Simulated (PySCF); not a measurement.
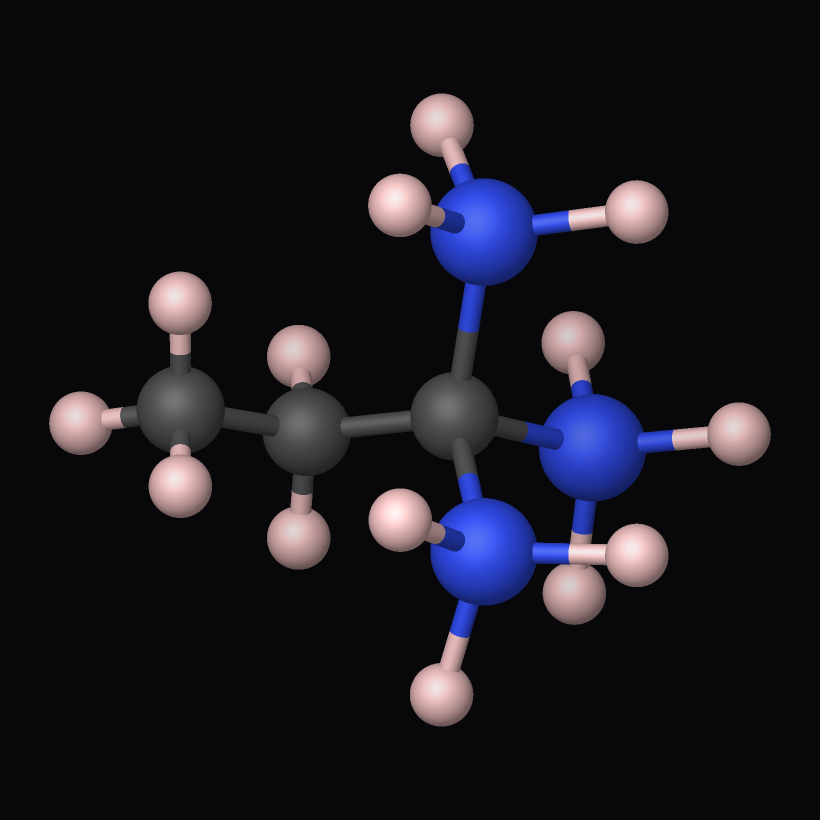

The picture shows a molecular structure as a ball-and-stick model. Every bond is drawn as one stick, whatever its order. Colours: carbon dark grey, silicon blue, hydrogen pink.

Computed geometry: PBE0-D3(BJ)/def2-SVP optimisation. No frequency run is at hand to confirm it as a minimum.

Count the atoms of each element.

Answer. C₃H₁₄Si₃, 20 atoms: 3 carbon, 14 hydrogen and 3 silicon.

Count the bonded pairs by element.

Answer. 9 Si–H, 5 C–H, 3 C–Si, 2 C–C.

What is its SMILES?

Answer. CCC([SiH3])([SiH3])[SiH3]

Time and hardware: the PBE0-D3(BJ)/def2-SVP geometry optimisation behind this (20 atoms in its input) took 56 s of wall time on one thread (processor not recorded).
